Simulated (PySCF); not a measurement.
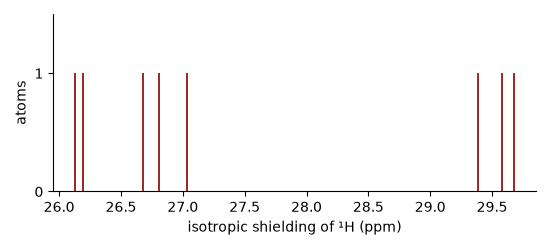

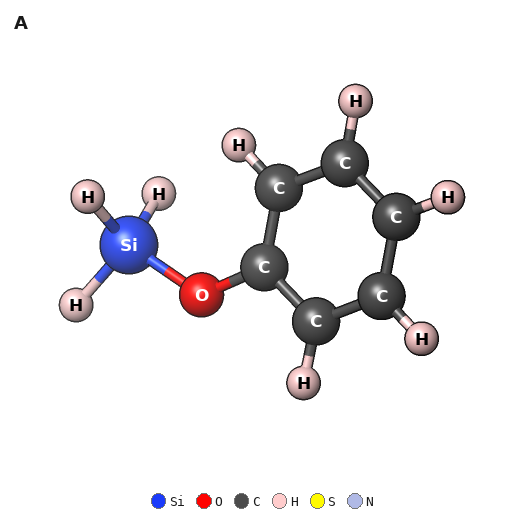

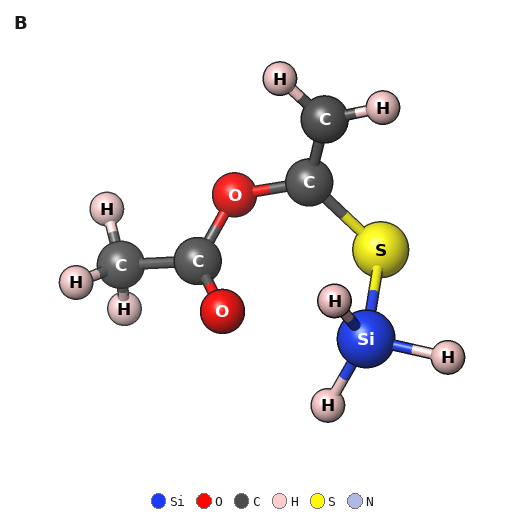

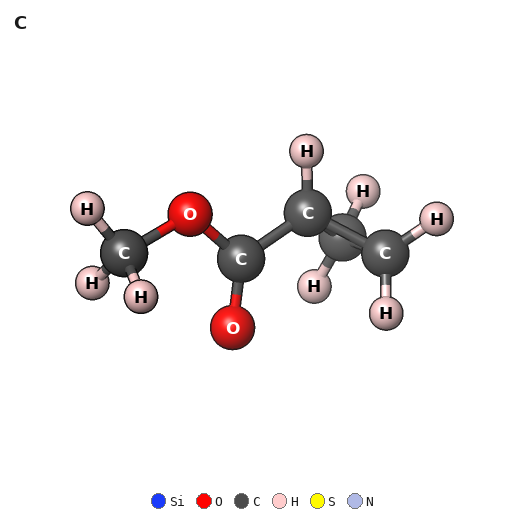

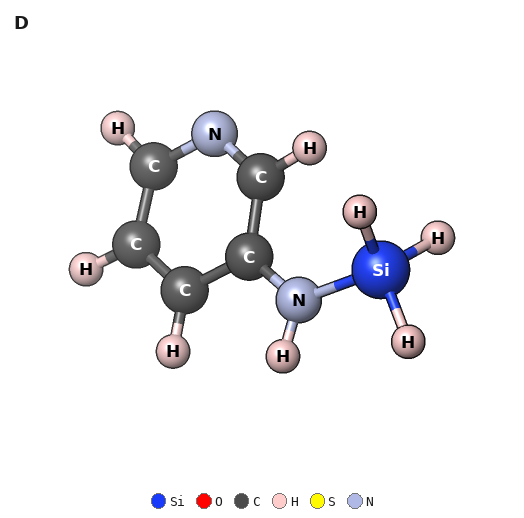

The sticks are computed shieldings of one of the molecules, for one fixed geometry (GFN2-xTB) with near-equal lines merged to their mean. Low shielding means a high chemical shift. Method: GIAO PBE0/pcSseg-1 NMR shielding, non-relativistic, gas phase (PySCF 2.14.0).

**Which molecule gives this pattern?**

B, `C=C(OC(C)=O)S[SiH3]`. Its 8 H atoms give lines at 26.13, 26.19, 26.68, 26.81, 27.04, 29.39, 29.58, 29.68 ppm.

The geometry is semi-empirical. Around Si such bond lengths and angles can be off by a tenth of an ångström or more and by several degrees, and values that hang on the shape move with them.

Run times: 4 timed runs behind this (PBE0/pcSseg-1 NMR shielding; inputs of 15 to 16 atoms) needed 16 to 28 s of wall time each, on one thread (processor not recorded).
